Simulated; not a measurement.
**ZnS: single-point calculation**

ZnS (Fm-3m, 2 atoms in the cell), set up with DFT, PBEsol, plane waves, PAW.

The structure was built on a prototype by a generator. The geometry comes from this level: r2SCAN.

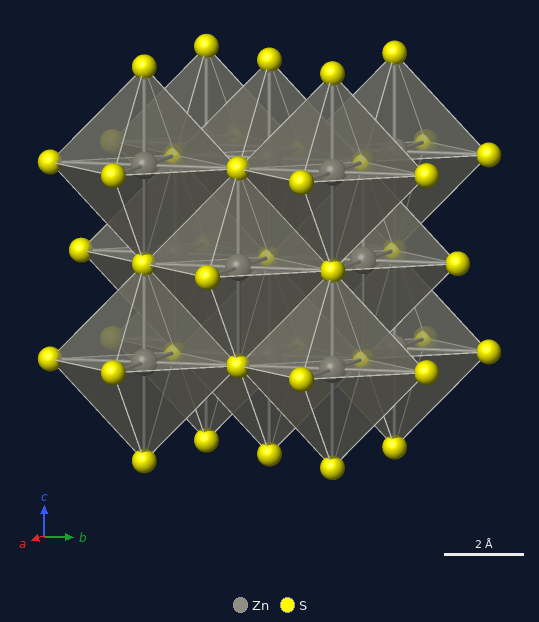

The structure as given in the input (polyhedral view of the cell 4 times as large as that of the calculation, set on its symmetry axes, seen slightly off an axis; polyhedra are completed across the faces of the cell). An atom can appear more than once, as a periodic image.

## Input file
```yaml
crystal:
  lattice:
    - [0.0, 2.5310227333, 2.5310227333]
    - [2.5310227333, 0.0, 2.5310227333]
    - [2.5310227333, 2.5310227333, 0.0]
  atoms:
    - { symbol: Zn, position: [0.0, 0.0, 0.0] }
    - { symbol: S, position: [0.5, 0.5, 0.5] }
kpoints:
  mp_grid: { grid: [6, 6, 6] }
hamiltonian:
  xc: pbesol
scf:
  occupations: { method: fermi_dirac, width: 0.02 }
  n_extra_bands: 4
  max_iter: 98
output:
  forces: true
  stress: true
  eigenvalues: true
basis:
  ecutwfc: 0
```

Command:
```bash
dft run input.yaml --threads 4 --pin off --max-ram 3686MiB --backend cpu --events-out ev --progress --plain --runs-dir out
```

## What the program printed
```
Error: invalid value for `basis.ecutwfc`: must be finite and > 0; got 0 eV
```

## What the run reported

| quantity | value |
| --- | --- |
| outcome | refused by the program |
| space group (tolerance 0.01 Å) | Fm-3m (225) |
| hardware | 4 threads of Arm Neoverse V1, 112 GiB of memory available, shared host |

Some settings of this run were drawn to be unusual or wrong. The program refused the input: “invalid value for `basis.ecutwfc`: must be finite and > 0; got 0 eV”

The run behind this (2 atoms in its input) lasted 0.12 s of wall time on 4 threads of Arm Neoverse V1. The machine was shared, and the program was a development build.
